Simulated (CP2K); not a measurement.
# C5H12Si (vinyltrimethylsilane) at B3LYP/6-31G(d) (spherical functions)

Aim: the energy change on altering one bond length of C5H12Si (vinyltrimethylsilane) at B3LYP/6-31G* (spherical functions), from 2 runs. 

The calculation is run with CP2K 2026.2.

5 further runs of the same task are left out: 5 set aside as unsound or not needed.

### 1 The system as given

C5H12Si has 18 atoms, charge 0, and is taken as a singlet. SMILES: `C=C[Si](C)(C)C`. Geometry: relaxed at PBE0-D4/def2-TZVP. This is one conformer, not always the lowest.

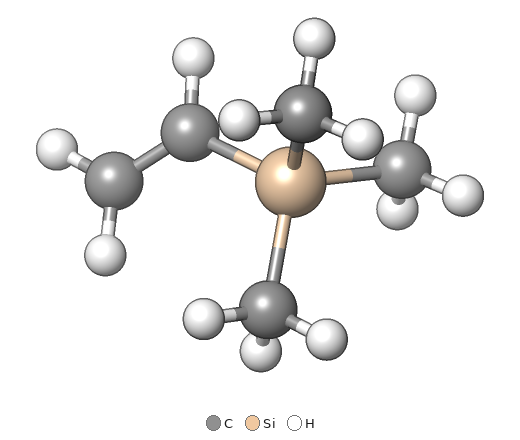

The structure, seen from a chosen angle (carbon grey, silicon light orange, hydrogen white).

### 2 A single-point energy at B3LYP/6-31G(d) (spherical functions)

Input file qs.inp:

```
&global
  project qs
  run_type ENERGY
  print_level MEDIUM
&end global
&force_eval
  method Quickstep
  &dft
    basis_set_file_name ./6_31gs.basis
    potential_file_name POTENTIAL
    charge 0
    multiplicity 1
    &qs
      method GAPW
      eps_default 1.0E-10
    &end qs
    &mgrid
      cutoff 280
      rel_cutoff 50
      ngrids 4
    &end mgrid
    &poisson
      periodic NONE
      poisson_solver MULTIPOLE
    &end poisson
    &scf
      scf_guess ATOMIC
      eps_scf 1.0E-07
      max_scf 80
      added_mos 3
      &diagonalization
        algorithm STANDARD
      &end diagonalization
      &mixing
        method DIRECT_P_MIXING
        alpha 0.4
      &end mixing
    &end scf
    &xc
      &xc_functional
        &hyb_gga_xc_b3lyp
        &end hyb_gga_xc_b3lyp
      &end xc_functional
      &hf
        fraction 0.2
        &screening
          eps_schwarz 1.0E-10
          screen_on_initial_p F
        &end screening
        &interaction_potential
          potential_type COULOMB
        &end interaction_potential
        &memory
          max_memory 1050
        &end memory
      &end hf
    &end xc
    &print
      &moments
        periodic F
        reference COM
        max_moment 1
      &end moments
      &mo ON
        energies T
        occupation_numbers T
        ndigits 6
        &each
          qs_scf 0
        &end each
        add_last NUMERIC
      &end mo
      &lowdin ON
      &end lowdin
      &hirshfeld OFF
      &end hirshfeld
    &end print
  &end dft
  &subsys
    &cell
      abc [angstrom] 12.7 11.3 11.8
      periodic NONE
    &end cell
    &coord
      C     -2.463470    -0.560850     0.441110
      C     -1.600000     0.041460    -0.372240
      Si     0.250010     0.097990    -0.111240
      C      0.693770    -0.817270     1.461280
      C      0.791320     1.889350     0.012330
      C      1.095130    -0.702450    -1.581740
      H     -3.533840    -0.570330     0.252000
      H     -2.138230    -1.076560     1.340760
      H     -2.008990     0.536650    -1.254490
      H      0.218540    -0.365270     2.335650
      H      1.775050    -0.792910     1.621980
      H      0.389440    -1.865980     1.413780
      H      0.321910     2.383320     0.866720
      H      1.875770     1.963820     0.132240
      H      0.516990     2.446350    -0.887640
      H      0.807560    -1.752570    -1.676110
      H      0.825840    -0.197420    -2.513330
      H      2.183160    -0.657310    -1.481070
    &end coord
    &topology
      &center_coordinates
      &end center_coordinates
    &end topology
    &kind C
      basis_set 6-31Gs
      potential ALL
      lebedev_grid 194
      radial_grid 100
    &end kind
    &kind Si
      basis_set 6-31Gs
      potential ALL
      lebedev_grid 194
      radial_grid 100
    &end kind
    &kind H
      basis_set 6-31Gs
      potential ALL
      lebedev_grid 194
      radial_grid 100
    &end kind
  &end subsys
&end force_eval
```

Launch:

```
$ OMP_NUM_THREADS=1 cp2k.psmp -i qs.inp > qs.out 2>&1
```

Standard output:

```text
CP2K| version string:                                       CP2K version 2026.2
[...]
 GLOBAL| Method name                                                        CP2K
[...]
 GLOBAL| Run type                                                         ENERGY
[...]
 DFT| Spin restricted Kohn-Sham (RKS) calculation                            RKS
 DFT| Multiplicity                                                             1
[...]
 DFT| Charge                                                                   0
[...]
 FUNCTIONAL| HYB_GGA_XC_B3LYP:
[...]
 QS| Method:                                                                GAPW
[...]
 QS| Density cutoff [a.u.]:                                                140.0
[...]
 QS| Relative density cutoff [a.u.]:                                        25.0
[...]
                             - Atoms:                                         18
[...]
                             - Spherical basis functions:                    112
[...]
 Number of electrons:                                                         56
[...]
     1 P_Mix/Diag. 0.40E+00   12.3     0.50056104      -488.1092094139 -4.88E+02
[...]
    15 DIIS/Diag.  0.21E-06    4.0     0.00000009      -487.2589430932 -9.66E-13
  *** SCF run converged in    15 steps ***
[...]
  Overlap energy of the core charge distribution:               0.00001500710556
  Self energy of the core charge distribution:               -288.14982784641631
  Core Hamiltonian energy:                                   -192.14026854269497
  Hartree energy:                                             100.04375789198728
  Exchange-correlation energy:                                -16.01948768711549
  Hartree-Fock Exchange energy:                               -10.12420886880505
[...]
                     Mulliken Population Analysis
 #  Atom  Element  Kind  Atomic population                           Net charge
       1     C        1          6.325800                             -0.325800
       2     C        1          6.224465                             -0.224465
       3     Si       2         13.337463                              0.662537
       4     C        1          6.662774                             -0.662774
       5     C        1          6.651606                             -0.651606
       6     C        1          6.651556                             -0.651556
       7     H        3          0.865237                              0.134763
       8     H        3          0.860208                              0.139792
       9     H        3          0.868908                              0.131092
      10     H        3          0.837866                              0.162134
      11     H        3          0.838715                              0.161285
      12     H        3          0.837886                              0.162114
[...]
  Dipole moment [Debye]
    X=  0.1566450E+00 Y=  0.1432381E-01 Z=  0.9722848E-02  Total=      0.1575988
 ENERGY| Total FORCE_EVAL ( QS ) energy [hartree]           -487.258943093225696
[...]
```

Wall time 72 s (1 thread of Intel Xeon at 2.70GHz, shared host); peak memory 0.95 GiB.

### 3 The distorted shape at the same level

Input file mol.inp:

```
&GLOBAL
  PROJECT mol
  RUN_TYPE ENERGY
  PRINT_LEVEL MEDIUM
&END GLOBAL

&FORCE_EVAL
  METHOD QS
  &DFT
    BASIS_SET_FILE_NAME ./6_31gs.basis
    POTENTIAL_FILE_NAME POTENTIAL
    CHARGE 0
    MULTIPLICITY 1
    # Quickstep
    &QS
      METHOD GAPW
      EPS_DEFAULT 1.0E-10
    &END QS
    &MGRID
      CUTOFF 280
      REL_CUTOFF 50
      NGRIDS 4
    &END MGRID
    &POISSON
      PERIODIC NONE
      POISSON_SOLVER MULTIPOLE
    &END POISSON
    &SCF
      SCF_GUESS ATOMIC
      EPS_SCF 1.0E-07
      MAX_SCF 80
      ADDED_MOS 3
      &DIAGONALIZATION
        ALGORITHM STANDARD
      &END DIAGONALIZATION
      &MIXING
        METHOD DIRECT_P_MIXING
        ALPHA 0.4
      &END MIXING
    &END SCF
    # exchange and correlation
    &XC
      &XC_FUNCTIONAL
        &HYB_GGA_XC_B3LYP
        &END HYB_GGA_XC_B3LYP
      &END XC_FUNCTIONAL
      # exact exchange
      &HF
        FRACTION 0.2
        &SCREENING
          EPS_SCHWARZ 1.0E-10
          SCREEN_ON_INITIAL_P F
        &END SCREENING
        &INTERACTION_POTENTIAL
          POTENTIAL_TYPE COULOMB
        &END INTERACTION_POTENTIAL
        &MEMORY
          MAX_MEMORY 1050
        &END MEMORY
      &END HF
    &END XC
    # extra output
    &PRINT
      &MOMENTS
        PERIODIC F
        REFERENCE COM
        MAX_MOMENT 1
      &END MOMENTS
      &MO ON
        ENERGIES T
        OCCUPATION_NUMBERS T
        NDIGITS 6
        &EACH
          QS_SCF 0
        &END EACH
        ADD_LAST NUMERIC
      &END MO
      &LOWDIN ON
      &END LOWDIN
      &HIRSHFELD OFF
      &END HIRSHFELD
    &END PRINT
  &END DFT
  # structure
  &SUBSYS
    &CELL
      ABC [angstrom] 12.7 12.6 11.8
      PERIODIC NONE
    &END CELL
    &COORD
      C     -2.098279     0.697586     0.498109
      C     -1.234809     1.299896    -0.315241
      Si     0.615201     1.356426    -0.054241
      C      1.058961     0.441166     1.518279
      C      1.156511     3.147786     0.069329
      C      1.460321     0.555986    -1.524741
      H     -3.168649     0.688106     0.308999
      H     -1.773039     0.181876     1.397759
      H     -1.643799     1.795086    -1.197491
      H      0.583731     0.893166     2.392649
      H      2.140241     0.465526     1.678979
      H      0.389440    -1.865980     1.413780
      H      0.687101     3.641756     0.923719
      H      2.240961     3.222256     0.189239
      H      0.882181     3.704786    -0.830641
      H      1.172751    -0.494134    -1.619111
      H      1.191031     1.061016    -2.456331
      H      2.548351     0.601126    -1.424071
    &END COORD
    &TOPOLOGY
      &CENTER_COORDINATES
      &END CENTER_COORDINATES
    &END TOPOLOGY
    &KIND C
      BASIS_SET 6-31Gs
      POTENTIAL ALL
      LEBEDEV_GRID 194
      RADIAL_GRID 100
    &END KIND
    &KIND Si
      BASIS_SET 6-31Gs
      POTENTIAL ALL
      LEBEDEV_GRID 194
      RADIAL_GRID 100
    &END KIND
    &KIND H
      BASIS_SET 6-31Gs
      POTENTIAL ALL
      LEBEDEV_GRID 194
      RADIAL_GRID 100
    &END KIND
  &END SUBSYS
&END FORCE_EVAL
```

Launch:

```
$ OMP_NUM_THREADS=1 cp2k.psmp mol.inp > mol.out
```

Standard output (excerpt; [...] marks lines left out):

```text
CP2K| version string:                                       CP2K version 2026.2
[...]
 GLOBAL| Method name                                                        CP2K
[...]
 GLOBAL| Run type                                                         ENERGY
[...]
 DFT| Spin restricted Kohn-Sham (RKS) calculation                            RKS
 DFT| Multiplicity                                                             1
[...]
 DFT| Charge                                                                   0
[...]
 FUNCTIONAL| HYB_GGA_XC_B3LYP:
[...]
 QS| Method:                                                                GAPW
[...]
 QS| Density cutoff [a.u.]:                                                140.0
[...]
 QS| Relative density cutoff [a.u.]:                                        25.0
[...]
                             - Atoms:                                         18
[...]
                             - Spherical basis functions:                    112
[...]
 Number of electrons:                                                         56
[...]
     1 P_Mix/Diag. 0.40E+00   14.0     0.49884454      -487.8516944180 -4.88E+02
[...]
    21 DIIS/Diag.  0.12E-06    4.2     0.00000006      -487.0848738544 -2.84E-13
  *** SCF run converged in    21 steps ***
[...]
  Overlap energy of the core charge distribution:               0.00001419519724
  Self energy of the core charge distribution:               -288.14982784641631
  Core Hamiltonian energy:                                   -192.49919283415323
  Hartree energy:                                             100.41240763543794
  Exchange-correlation energy:                                -15.86978987797048
  Hartree-Fock Exchange energy:                               -10.07571759336340
[...]
                     Mulliken Population Analysis
 #  Atom  Element  Kind  Atomic population                           Net charge
       1     C        1          6.319785                             -0.319785
       2     C        1          6.232184                             -0.232184
       3     Si       2         13.371242                              0.628758
       4     C        1          6.449140                             -0.449140
[...]
  Dipole moment [Debye]
    X=  0.5523195E+00 Y=  0.1738279E+01 Z= -0.9082714E-01  Total=      1.8261760
 ENERGY| Total FORCE_EVAL ( QS ) energy [hartree]           -487.084873854419527
[...]
```

Wall time 1.7 min (1 thread of Intel Xeon at 2.70GHz, shared host); peak memory 0.99 GiB.

### 4 Results

Level: B3LYP/6-31G* (spherical functions).

| quantity | value |
| --- | --- |
| first shape: total energy | -487.25894 Eh |
| first shape: dipole moment | 0.16 D |
| first shape: HOMO energy | -7.05 eV |
| first shape: LUMO energy | 0.20 eV |
| first shape: HOMO–LUMO gap | 7.25 eV |
| distorted shape: total energy | -487.08487 Eh |
| distorted shape: dipole moment | 1.83 D |
| distorted shape: HOMO energy | -6.73 eV |
| distorted shape: LUMO energy | -3.04 eV |
| distorted shape: HOMO–LUMO gap | 3.69 eV |
| energy change with the C4–H12 bond stretched from 1.093 to 2.405 Å | 4.737 eV |

**Reading.** One bond (distorted shape) is far stretched, which a spin-restricted single reference describes badly; a broken-symmetry solution may lie lower. With the C4–H12 bond stretched from 1.093 to 2.405 Å the energy rises by 4.74 eV (109 kcal/mol). The first shape isn't relaxed at this level, so the change isn't measured from a minimum. A restricted reference can't describe the breaking bond well at this length.
